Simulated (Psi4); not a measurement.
**GeH3O (SMILES [OH][GeH2]) at CASSCF(5,5)/6-31G(d) (Cartesian functions, nat orbs yes)**

What is the energy change on altering one bond length of GeH3O at CASSCF(5,5)/6-31G* (Cartesian functions, nat orbs yes)? 

The results are computed with Psi4 1.11.

**1. The molecule**

GeH3O: 5 atoms, total charge 0, spin state doublet. As SMILES, `[OH][GeH2]`. Geometry: relaxed at PBE0-D4/def2-TZVP. This is one conformer, not always the lowest.

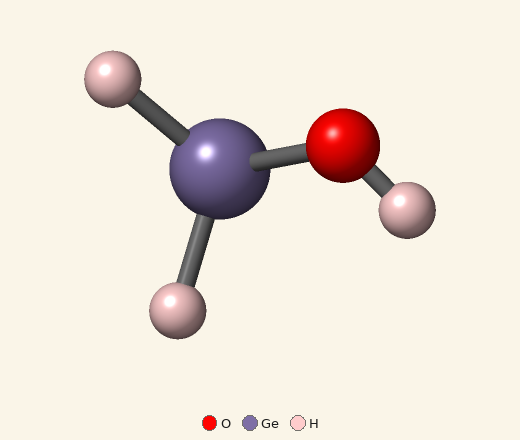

The structure, seen from a chosen angle (oxygen red, germanium purple, hydrogen pink).

**2. The energy at CASSCF(5,5)/6-31G(d) (Cartesian functions, nat orbs yes)**

geh3o.inp

```
memory 1600 mb

molecule m {
  0 2
  O      0.355500    -1.075800     0.460700
  Ge    -0.520100     0.416100     0.017700
  H      1.097400    -0.907600     1.046500
  H     -1.396800    -0.014400    -1.180300
  H      0.513900     1.508000    -0.385900
  units angstrom
  symmetry c1
  no_reorient
  no_com
}

set globals {
  basis               6-31G*
  reference           rohf
  scf_type            pk
  restricted_docc     [19]
  mcscf_type          conv
  mcscf_algorithm     ts
  mcscf_maxiter       60
  active              [5]
  nat_orbs            true
  mcscf_r_convergence 0.0001
  mcscf_e_convergence 1e-07
}

energy_value, wavefunction = energy('casscf', return_wfn=True)
```

Run with:

```bash
psi4 -i geh3o.inp -o geh3o.out -n 1
```

geh3o.out:

```text
Psi4 1.11 release

   => Loading Basis Set <=

    Name: 6-31G*
    Role: ORBITAL
    Keyword: BASIS

         ---------------------------------------------------------
                                   SCF
                             ROHF Reference
                        1 Threads,   1525 MiB Core
         ---------------------------------------------------------

  ==> Geometry <==

    Molecular point group: c1
    Full point group: C1

    Geometry (in Angstrom), charge = 0, multiplicity = 2:

       Center              X                  Y                   Z               Mass
    ------------   -----------------  -----------------  -----------------  -----------------
         O            0.355500000000    -1.075800000000     0.460700000000    15.994914619570
         GE          -0.520100000000     0.416100000000     0.017700000000    73.921177761000
         H            1.097400000000    -0.907600000000     1.046500000000     1.007825032230
         H           -1.396800000000    -0.014400000000    -1.180300000000     1.007825032230
         H            0.513900000000     1.508000000000    -0.385900000000     1.007825032230

  Running in c1 symmetry.

  Rotational constants: A =      1.49334  B =      0.29194  C =      0.26796 [cm^-1]
  Rotational constants: A =  44769.19106  B =   8752.10760  C =   8033.14771 [MHz]
  Nuclear repulsion =  113.083763680620223

  Charge       = 0
  Multiplicity = 2
  Electrons    = 43
  Nalpha       = 22
  Nbeta        = 21

  ==> Algorithm <==

  SCF Algorithm Type is PK.
  DIIS enabled.
  MOM disabled.
  Fractional occupation disabled.
  Guess Type is SAD.
  Energy threshold   = 1.00e-08
  Density threshold  = 1.00e-08
  Integral threshold = 1.00e-12

  ==> Primary Basis <==

  Basis Set: 6-31G*
    Blend: 6-31G*
    Number of shells: 24
    Number of basis functions: 56
    Number of Cartesian functions: 56
    Spherical Harmonics?: false
    Max angular momentum: 2

  ==> Integral Setup <==

  Using in-core PK algorithm.
   Calculation information:
      Number of atoms:                   5
      Number of AO shells:              24
      Number of primitives:             70
      Number of atomic orbitals:        56
      Number of basis functions:        56

      Integral cutoff                 1.00e-12
      Number of threads:                 1

  Performing in-core PK
  Using 2548812 doubles for integral storage.
  We computed 44089 shell quartets total.
  Whereas there are 45150 unique shell quartets.

  ==> DiskJK: Disk-Based J/K Matrices <==

    J tasked:                  Yes
    K tasked:                  Yes
    wK tasked:                  No
    Memory [MiB]:             1144
    Schwarz Cutoff:          1E-12

  Minimum eigenvalue in the overlap matrix is 6.0983216185E-04.
  Reciprocal condition number of the overlap matrix is 1.0290599386E-04.
    Using symmetric orthogonalization.

  ==> Pre-Iterations <==

  SCF Guess: Superposition of Atomic Densities via on-the-fly atomic UHF (no occupation information).

   -------------------------
    Irrep   Nso     Nmo
   -------------------------
     A         56      56
   -------------------------
    Total      56      56
   -------------------------

  ==> Iterations <==

                        Total Energy        Delta E     RMS |[F,P]|

   @ROHF iter SAD: -2147.15753402024257   -2.14716e+03   0.00000e+00
   @ROHF iter   1: -2150.51531152870393   -3.35778e+00   3.13923e-02 DIIS
   @ROHF iter   2: -2151.06840783421558   -5.53096e-01   2.57359e-02 DIIS
   @ROHF iter   3: -2151.64693361743502   -5.78526e-01   8.42420e-04 DIIS
   @ROHF iter   4: -2151.65084980228494   -3.91618e-03   3.56112e-04 DIIS
   @ROHF iter   5: -2151.65134143966316   -4.91637e-04   1.70247e-04 DIIS
   @ROHF iter   6: -2151.65145768442380   -1.16245e-04   3.18999e-05 DIIS
   @ROHF iter   7: -2151.65146326775357   -5.58333e-06   6.41037e-06 DIIS
   @ROHF iter   8: -2151.65146357136382   -3.03610e-07   1.81386e-06 DIIS
   @ROHF iter   9: -2151.65146360457129   -3.32075e-08   4.38337e-07 DIIS
   @ROHF iter  10: -2151.65146360655763   -1.98634e-09   1.15351e-07 DIIS
   @ROHF iter  11: -2151.65146360672134   -1.63709e-10   3.20105e-08 DIIS
   @ROHF iter  12: -2151.65146360673316   -1.18234e-11   6.70363e-09 DIIS
  Energy and wave function converged.

  ==> Post-Iterations <==

    Orbital Energies [Eh]
    ---------------------

    Doubly Occupied:

       1A   -405.272281     2A    -52.198941     3A    -46.291106
       4A    -46.290328     5A    -46.290200     6A    -20.556858
       7A     -7.224943     8A     -5.199317     9A     -5.199053
      10A     -5.198371    11A     -1.656933    12A     -1.651306
      13A     -1.650544    14A     -1.647795    15A     -1.647518
      16A     -1.305277    17A     -0.724634    18A     -0.619185
      19A     -0.516031    20A     -0.503414    21A     -0.462110

    Singly Occupied:

      22A     -0.138137

    Virtual:

      23A      0.117660    24A      0.182508    25A      0.200093
      26A      0.220641    27A      0.289492    28A      0.326355
      29A      0.345025    30A      0.433771    31A      0.641503
      32A      0.655722    33A      0.718794    34A      0.765482
      35A      0.899231    36A      1.138277    37A      1.212805
      38A      1.272688    39A      1.329039    40A      1.350754
      41A      1.388438    42A      1.480850    43A      1.590630
      44A      2.066707    45A      2.151185    46A      2.217754
      47A      2.617049    48A      2.795786    49A      3.782608
      50A      3.797197    51A      3.817915    52A      3.905907
      53A      3.918987    54A      4.116116    55A      4.313920
      56A     88.626117

    Final Occupation by Irrep:
              A
    DOCC [    21 ]
    SOCC [     1 ]
    NA   [    22 ]
    NB   [    21 ]

  @ROHF Final Energy: -2151.65146360673316

   => Energetics <=

    Nuclear Repulsion Energy =            113.0837636806202227
    One-Electron Energy =               -3224.9198652204786413
    Two-Electron Energy =                 960.1846379331253729
    Total Energy =                      -2151.6514636067331594

Computation Completed

Properties will be evaluated at   0.000000,   0.000000,   0.000000 [a0]

Properties computed using the SCF density matrix

 Multipole Moments:

 ------------------------------------------------------------------------------------
     Multipole            Electronic (a.u.)      Nuclear  (a.u.)        Total (a.u.)
 ------------------------------------------------------------------------------------

 L = 1.  Multiply by 2.5417464519 to convert [e a0] to [Debye]
 Dipole X            :         25.8281484          -25.6713625            0.1567859
 Dipole Y            :         -9.3475889           10.0057219            0.6581330
 Dipole Z            :         -6.7717507            7.0530248            0.2812741
 Magnitude           :                                                    0.7326909

 ------------------------------------------------------------------------------------

	total time  =          1 seconds =       0.02 minutes
 MINTS: Wrapper to libmints.

   Calculation information:
      Number of threads:                 1
      Number of atoms:                   5
      Number of AO shells:              24
      Number of SO shells:              24
      Number of primitives:             70
      Number of atomic orbitals:        56
      Number of basis functions:        56

      Number of irreps:                  1
      Integral cutoff                 1.00e-12
      Number of functions per irrep: [  56 ]

 OEINTS: Overlap, kinetic, potential, dipole, and quadrupole integrals
         stored in file 35.

      Computing two-electron integrals...done
      Computed 1081774 non-zero two-electron integrals.
        Stored in file 33.

 MINTS: Wrapper to libmints.

   Calculation information:
      Number of threads:                 1
      Number of atoms:                   5
      Number of AO shells:              24
      Number of SO shells:              24
      Number of primitives:             70
      Number of atomic orbitals:        56
      Number of basis functions:        56

      Number of irreps:                  1
      Integral cutoff                 1.00e-12
      Number of functions per irrep: [  56 ]

 OEINTS: Overlap, kinetic, potential, dipole, and quadrupole integrals
         stored in file 35.

      Computing two-electron integrals...done
      Computed 1081774 non-zero two-electron integrals.
        Stored in file 33.

         ---------------------------------------------------------
                Multi-Configurational Self-Consistent Field
                            (a 'D E T C I' module)

         ---------------------------------------------------------

Warning: iopen=0,opentype!=closed. Making iopen=1

   ==> Parameters <==

    EX LEVEL       =        5      H0 BLOCKSIZE  =     1000
    VAL EX LEVEL   =        0      H0 GUESS SIZE =     1000
    H0COUPLINGSIZE =        0      H0 COUPLING   =       NO
    MAXITER        =       12      NUM PRINT     =       20
    NUM ROOTS      =        1      ICORE         =        1
    PRINT LVL      =        1      FCI           =      YES
    R CONV         = 1.00e-07      MIXED         =      YES
    E CONV         = 1.00e-06      MIXED4        =      YES
    R4S            =       NO      REPL OTF      =       NO
    DIAG METHOD    =      SEM      FOLLOW ROOT   =        0
    PRECONDITIONER = DAVIDSON      UPDATE        = DAVIDSON
    S              =   0.5000      Ms0           =       NO
    GUESS VECTOR   =  H0BLOCK      OPENTYPE      = HIGHSPIN
    COLLAPSE SIZE  =        1      HD AVG        = EVANGELISTI
    MAX NUM VECS   =       13      REF SYM       =     AUTO
    IOPEN        =      YES

    EX ALLOW       =  1  1  1  1  1
    STATE AVERAGE  =  0(1.00)

   ==> CI Orbital and Space information <==

   ------------------------------------
               Space    Total     A
   ------------------------------------
                 Nso       56    56
                 Nmo       56    56
               Ndocc       21    21
               Nsocc        1     1
   ------------------------------------
               MCSCF Spaces
   ------------------------------------
         Frozen DOCC        0     0
     Restricted DOCC       19    19
              Active        5     5
     Restricted UOCC       32    32
         Frozen UOCC        0     0
   ------------------------------------

   ==> Setting up CI strings <==

    There are 10 alpha and 10 beta strings
    The CI space requires 100 (1.00E+02) determinants and 1 blocks

   ==> Setting up MCSCF integrals <==

  Using in-core PK algorithm.
   Calculation information:
      Number of atoms:                   5
      Number of AO shells:              24
      Number of primitives:             70
      Number of atomic orbitals:        56
      Number of basis functions:        56

      Integral cutoff                 1.00e-12
      Number of threads:                 1

  Performing in-core PK
  Using 2548812 doubles for integral storage.
  We computed 44089 shell quartets total.
  Whereas there are 45150 unique shell quartets.

  ==> DiskJK: Disk-Based J/K Matrices <==

    J tasked:                  Yes
    K tasked:                  Yes
    wK tasked:                  No
    Memory [MiB]:             1220
    Schwarz Cutoff:          1E-12

   ==> Starting MCSCF iterations <==

        Iter         Total Energy       Delta E   Orb RMS    CI RMS  NCI NORB
   @MCSCF  1:  -2151.652101711074   -6.3810e-04  1.35e-04  4.90e-13    1    1  Initial CI
      Warning! Maxstep = 0.55, scaling to 0.50
   @MCSCF  2:  -2151.657146905590   -5.0452e-03  8.42e-04  7.06e-08    8    1  TS
   @MCSCF  3:  -2151.661727044090   -4.5801e-03  9.57e-04  5.20e-07    7    1  TS
   @MCSCF  4:  -2151.666302756656   -4.5757e-03  9.59e-04  5.77e-07    8    1  TS, DIIS
   @MCSCF  5:  -2151.671055826346   -4.7531e-03  8.21e-04  5.11e-07    8    1  TS, DIIS
   @MCSCF  6:  -2151.675828454480   -4.7726e-03  1.12e-03  4.28e-07    9    1  TS, DIIS
   @MCSCF  7:  -2151.675747014544    8.1440e-05  1.14e-03  5.65e-07    5    1  TS, DIIS
   @MCSCF  8:  -2151.675883706692   -1.3669e-04  1.15e-03  5.53e-07    6    1  TS, DIIS
   @MCSCF  9:  -2151.676598034449   -7.1433e-04  1.11e-03  8.29e-07    7    1  TS, DIIS
   @MCSCF 10:  -2151.677150322827   -5.5229e-04  9.96e-04  6.55e-07    7    1  TS, DIIS
   @MCSCF 11:  -2151.678562627872   -1.4123e-03  9.43e-04  3.78e-07    8    1  TS, DIIS
   @MCSCF 12:  -2151.679015711607   -4.5308e-04  9.01e-04  7.48e-07    7    1  TS, DIIS
   @MCSCF 13:  -2151.679435774702   -4.2006e-04  9.11e-04  6.06e-07    7    1  TS, DIIS
   @MCSCF 14:  -2151.682603291709   -3.1675e-03  7.21e-04  5.42e-07    9    1  TS, DIIS
   @MCSCF 15:  -2151.682136408302    4.6688e-04  7.39e-04  3.16e-07    8    1  TS, DIIS
   @MCSCF 16:  -2151.683677698506   -1.5413e-03  4.27e-04  3.99e-07    9    1  TS, DIIS
   @MCSCF 17:  -2151.683802521913   -1.2482e-04  2.40e-04  3.66e-07    8    1  TS, DIIS
   @MCSCF 18:  -2151.683944147535   -1.4163e-04  1.81e-04  1.01e-07    9    1  TS, DIIS
   @MCSCF 19:  -2151.684064689112   -1.2054e-04  1.31e-04  1.18e-07    9    1  TS, DIIS
   @MCSCF 20:  -2151.684111847439   -4.7158e-05  1.06e-04  6.78e-08    9    1  TS, DIIS
   @MCSCF 21:  -2151.684207573810   -9.5726e-05  7.64e-05  5.27e-08   10    1  TS, DIIS
   @MCSCF 22:  -2151.684259132558   -5.1559e-05  5.62e-05  4.93e-08   10    1  TS, DIIS
   @MCSCF 23:  -2151.684282511715   -2.3379e-05  4.32e-05  2.98e-08   10    1  TS, DIIS
   @MCSCF 24:  -2151.684294793802   -1.2282e-05  2.58e-05  2.57e-08   10    1  TS, DIIS
   @MCSCF 25:  -2151.684299155148   -4.3613e-06  1.60e-05  2.03e-08   10    1  TS, DIIS
   @MCSCF 26:  -2151.684299477689   -3.2254e-07  8.21e-06  5.06e-09    9    1  TS, DIIS
   @MCSCF 27:  -2151.684299694192   -2.1650e-07  5.17e-06  2.33e-09   10    1  TS, DIIS
   @MCSCF 28:  -2151.684299809821   -1.1563e-07  3.33e-06  1.79e-09   10    1  TS, DIIS
   @MCSCF 29:  -2151.684299868709   -5.8888e-08  1.96e-06  1.23e-09    9    1  TS, DIIS

          @MCSCF has converged!

   @MCSCF Final Energy: -2151.684299868708877

   Computing CI Natural Orbitals

   ==> Starting CI iterations <==

    H0 Block Eigenvalue = -2151.68429987

    Simultaneous Expansion Method (Block Davidson Method)
    Using 1 initial trial vectors

     Iter   Root       Total Energy       Delta E      C RMS

   @CI  0:     0  -2151.684299868709   -6.1920E+00   2.0651E-12
    Warning: Norm of correction (root 0) is < 1.0E-13
   @CI  1:     0  -2151.684299868709   0.0000E+00   6.1727E-13 c

   ==> Energetics <==

    SCF energy =         -2151.651463606733159
    Total MCSCF energy = -2151.684299868708877

   ==> MCSCF root 0 information <==

    MCSCF Root 0 energy =  -2151.684299868708877

   Active Space Natural occupation numbers:

         A   1.982561         A   1.975349         A   1.001349
         A   0.023920         A   0.016821

   The 20 most important determinants:

    *   1    0.989045  (    0,    0)  20AX 21AX 22AA
    *   2    0.062129  (    2,    3)  20AX 22AA 23AX
    *   3    0.049601  (    3,    4)  21AX 22AA 23AX
    *   4    0.047762  (    5,    6)  20AX 22AA 24AX
    *   5    0.044445  (    3,    6)  20AB 21AA 22AA 23AA 24AB
    *   6    0.043941  (    5,    4)  20AA 21AB 22AA 23AB 24AA
    *   7    0.043046  (    6,    3)  20AB 21AA 22AA 23AB 24AA
    *   8    0.042680  (    2,    7)  20AA 21AB 22AA 23AA 24AB
    *   9   -0.033326  (    2,    1)  20AX 22AX 23AA
    *  10    0.031444  (    6,    7)  21AX 22AA 24AX
    *  11   -0.026647  (    5,    2)  20AA 21AB 22AX 24AA
    *  12    0.024036  (    4,    3)  20AX 21AA 23AB 24AA
    *  13   -0.022068  (    6,    1)  20AB 21AA 22AX 24AA
    *  14   -0.021082  (    3,    2)  21AX 22AX 23AA
    *  15    0.018874  (    1,    6)  20AX 21AA 23AA 24AB
    *  16    0.018295  (    1,    4)  20AA 21AX 23AX
    *  17    0.009338  (    4,    7)  20AA 21AX 24AX
    *  18   -0.008953  (    1,    2)  20AA 21AX 22AB 23AA
    *  19    0.008260  (    9,    9)  22AA 23AX 24AX
    *  20    0.006128  (    1,    3)  20AX 21AA 23AX

Properties will be evaluated at   0.000000,   0.000000,   0.000000 [a0]

Properties computed using the CASSCF density matrix

 Multipole Moments:

 ------------------------------------------------------------------------------------
     Multipole            Electronic (a.u.)      Nuclear  (a.u.)        Total (a.u.)
 ------------------------------------------------------------------------------------

 L = 1.  Multiply by 2.5417464519 to convert [e a0] to [Debye]
 Dipole X            :         25.8936831          -25.6713625            0.2223206
 Dipole Y            :         -9.3906539           10.0057219            0.6150680
 Dipole Z            :         -6.7626877            7.0530248            0.2903371
 Magnitude           :                                                    0.7155633

 ------------------------------------------------------------------------------------

    Psi4 run time: 0:00:02.84
```

It took 3.6 s on 1 thread of Intel Xeon 6975P-C (Granite Rapids), shared host; peak memory 0.22 GiB.

(Part 1 of 2 ends here.)
